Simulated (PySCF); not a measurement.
**What a change does: excited-state calculation on CH₆Al₂Cl₂**

System: CH₆Al₂Cl₂, SMILES [CH3][AlH-]1[Cl+][AlH2-][Cl+]1.
Method of run A: TDDFT HF/def2-SVPD, vertical, gas phase, core orbitals frozen in the response (PySCF 2.14.0).

The geometry comes from this level: PBE0-D3(BJ)/def2-SVP. Text and figures count atoms from 1; the logs count them from 0 in places.

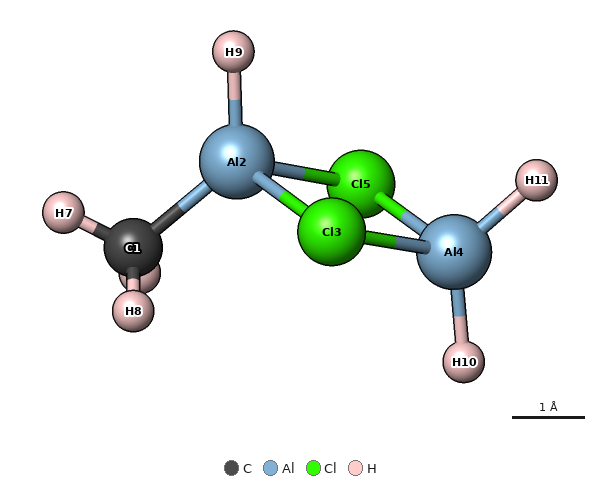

**Figure 1.** The structure (ball-and-stick view, seen at a tilt; atoms are numbered from 1 in the order of the input). Sticks mark near contacts.

**Input file, run A**
```
{"job": {"kind": "uv", "xc": "HF", "basis": "def2-SVPD", "ip": true}, "charge": 0, "multiplicity": 1}
C     -2.088027    -0.363395    -0.111325
Al    -0.604754     0.893525    -0.064352
Cl     0.929772     0.212043     1.553511
Al     2.452295    -0.363316    -0.086585
Cl     0.939224     0.286267    -1.704429
H     -2.120718    -0.901947    -1.072296
H     -3.054555     0.149519     0.018663
H     -1.997844    -1.119818     0.684704
H     -0.632718     2.470632    -0.017729
H      2.566283    -1.936210    -0.126881
H      3.631576     0.682766    -0.057432
```

The first line tells a small driver script what to run in PySCF; the rest is the geometry in Å.

Hardware: 1 CPU thread, shared host.

**Output (run A)**
```
final grid: 90712 points
cycle   1  E = -1443.8600197377  dE =  2.535e-02  |g| = 3.458e-01  |ddm| = 3.286e+00
cycle   2  E = -1443.9089398172  dE = -4.892e-02  |g| = 1.072e-01  |ddm| = 8.160e-01
cycle   3  E = -1443.9135716644  dE = -4.632e-03  |g| = 3.604e-02  |ddm| = 2.656e-01
cycle   4  E = -1443.9141671259  dE = -5.955e-04  |g| = 3.932e-03  |ddm| = 1.011e-01
cycle   5  E = -1443.9141791270  dE = -1.200e-05  |g| = 1.102e-03  |ddm| = 1.392e-02
cycle   6  E = -1443.9141800193  dE = -8.923e-07  |g| = 3.586e-04  |ddm| = 3.248e-03
cycle   7  E = -1443.9141801172  dE = -9.789e-08  |g| = 7.914e-05  |ddm| = 1.003e-03
cycle   8  E = -1443.9141801221  dE = -4.905e-09  |g| = 1.650e-05  |ddm| = 2.610e-04
cycle   9  E = -1443.9141801222  dE = -1.476e-10  |g| = 4.754e-06  |ddm| = 4.462e-05
converged SCF energy = -1443.9141801222

Static polarisability (au): isotropic 84.856, principal 78.929 81.033 94.604

Singlet excitations
state   eV       nm        f      main configurations
  1   7.7267    160.5   0.00218   H->L+2 0.56, H-1->L+4 0.13, H-1->L+2 0.10
  2   7.9700    155.6   0.00352   H-1->L+2 0.47, H->L+4 0.27
  3   8.4294    147.1   0.11870   H->L 0.34, H->L+1 0.16, H-1->L+3 0.15
  4   8.5384    145.2   0.06437   H->L+3 0.34, H-1->L+1 0.15, H-1->L+3 0.14
  5   8.9808    138.1   0.03019   H->L+1 0.21, H->L 0.21, H-1->L+1 0.18
  6   9.0112    137.6   0.00189   H-2->L+2 0.66
  7   9.2455    134.1   0.20597   H-1->L+1 0.17, H-1->L 0.12, H-1->L+3 0.11
  8   9.3636    132.4   0.27530   H->L+5 0.33, H->L 0.11, H-2->L 0.10
  9   9.8243    126.2   0.17493   H-3->L+2 0.37, H->L+6 0.20
 10   9.9847    124.2   0.29980   H-4->L+2 0.36, H-2->L+4 0.21

Triplet excitations (Tamm-Dancoff, eV): 6.9168 7.1292 7.4425 7.5933
Vertical ionisation energy (delta-SCF) = 9.8668 eV
```

Run B used a changed input.

**The two runs side by side**

| quantity | run A | run B |
| --- | --- | --- |
| outcome | converged | converged |
| total energy (hartree) | −1443.914180 | −1441.196608 |
| HOMO (eV) | −11.31 | −6.98 |
| LUMO (eV) | 1.66 | −1.82 |
| dipole moment (D) | 0.86 | 0.97 |
| lowest excitation (eV) | 7.73 | 5.23 |
| SCF iterations | 9 | 13 |
| strongest computed line (eV) | 9.98 | 6.81 |
| basis functions | 170 | 170 |
| wall time (shared host) | 18 s | 72 s |

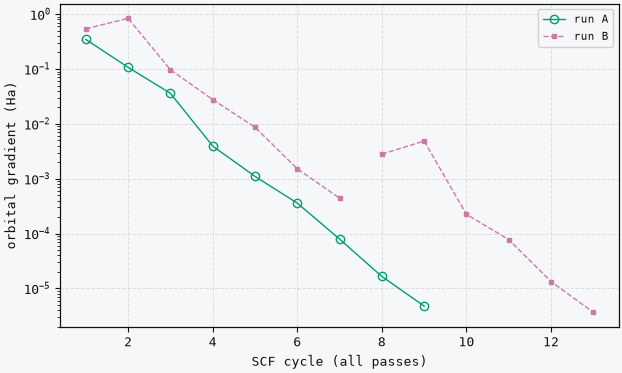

**Figure 2.** Convergence of the two runs: orbital gradient against the SCF cycle. A break in a curve parts two SCF passes (coarse and final grid). Run A takes 9 cycles in all, and run B takes 13.

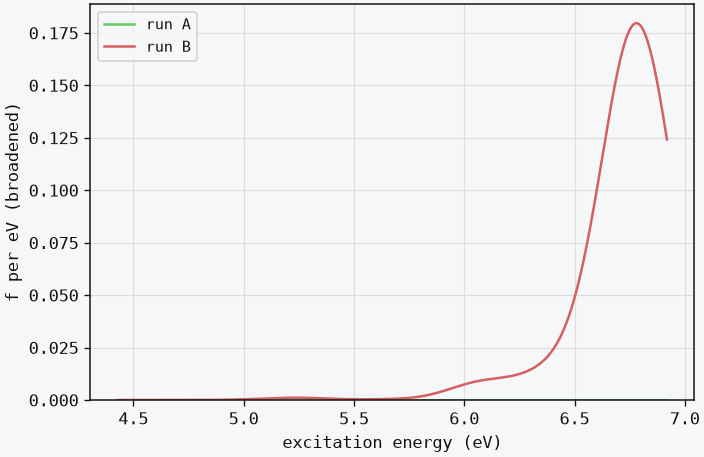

**Figure 3.** Absorption of the two runs from their computed states, each broadened by a Gaussian of 0.35 eV full width; the range ends where the shorter list of states ends.

Which change of the input explains these differences?

The change (lines with − go, lines with + come):
```diff
-"xc": "HF"
+"xc": "LDA"
```

The total energies belong to different methods, so their difference says nothing on which is more stable or more accurate. The HOMO goes from −11.31 to −6.98 eV. The LUMO goes from 1.66 to −1.82 eV. The dipole moment goes from 0.86 to 0.97 D. The lowest excitation goes from 7.73 to 5.23 eV. The strongest computed line goes from 9.98 to 6.81 eV (the strongest in each run, whichever transition that is). The method changes from HF to LDA. Exact exchange removes part of the self-interaction error of semilocal functionals, which pushes filled and empty levels apart. The SCF takes 13 iterations against 9.

**Output (run B)**
```
coarse grid: 11304 points
cycle   1  E = -1440.9609687752  dE =  8.214e-03  |g| = 5.413e-01  |ddm| = 3.705e+00
cycle   2  E = -1440.8300395692  dE =  1.309e-01  |g| = 8.387e-01  |ddm| = 1.687e+00
cycle   3  E = -1441.0397937122  dE = -2.098e-01  |g| = 9.679e-02  |ddm| = 1.131e+00
cycle   4  E = -1441.0428145080  dE = -3.021e-03  |g| = 2.768e-02  |ddm| = 1.924e-01
cycle   5  E = -1441.0429975308  dE = -1.830e-04  |g| = 8.686e-03  |ddm| = 5.720e-02
cycle   6  E = -1441.0430236225  dE = -2.609e-05  |g| = 1.514e-03  |ddm| = 1.676e-02
cycle   7  E = -1441.0430242908  dE = -6.683e-07  |g| = 4.419e-04  |ddm| = 2.610e-03
final grid: 90712 points
cycle   8  E = -1441.1966057356  dE = -1.215e-05  |g| = 2.806e-03  |ddm| = 4.167e-02
cycle   9  E = -1441.1966013633  dE =  4.372e-06  |g| = 4.862e-03  |ddm| = 7.921e-03
cycle  10  E = -1441.1966078026  dE = -6.439e-06  |g| = 2.239e-04  |ddm| = 5.405e-03
cycle  11  E = -1441.1966078185  dE = -1.593e-08  |g| = 7.749e-05  |ddm| = 4.970e-04
cycle  12  E = -1441.1966078206  dE = -2.043e-09  |g| = 1.334e-05  |ddm| = 1.397e-04
cycle  13  E = -1441.1966078206  dE = -6.412e-11  |g| = 3.655e-06  |ddm| = 2.611e-05
converged SCF energy = -1441.1966078206

Static polarisability (au): isotropic 98.959, principal 91.526 92.224 113.126

Singlet excitations
state   eV       nm        f      main configurations
  1   5.2294    237.1   0.00041   H->L 1.00
  2   5.6718    218.6   0.00012   H-1->L 0.99
  3   6.0737    204.1   0.00291   H->L+1 0.99
  4   6.3616    194.9   0.00327   H->L+2 0.96
  5   6.3872    194.1   0.00009   H-2->L 0.99
  6   6.5434    189.5   0.00317   H-1->L+1 0.95
  7   6.6512    186.4   0.00089   H->L+4 0.95
  8   6.7253    184.4   0.02320   H->L+3 0.51, H-1->L+2 0.35
  9   6.8065    182.2   0.04083   H-1->L+2 0.60, H->L+3 0.24, H->L+5 0.08
 10   6.9191    179.2   0.00540   H-3->L 0.77, H->L+5 0.18

Triplet excitations (Tamm-Dancoff, eV): 5.0843 5.4674 5.9592 6.2000
Vertical ionisation energy (delta-SCF) = 9.4228 eV
Vertical electron affinity (delta-SCF) = -0.1109 eV
```
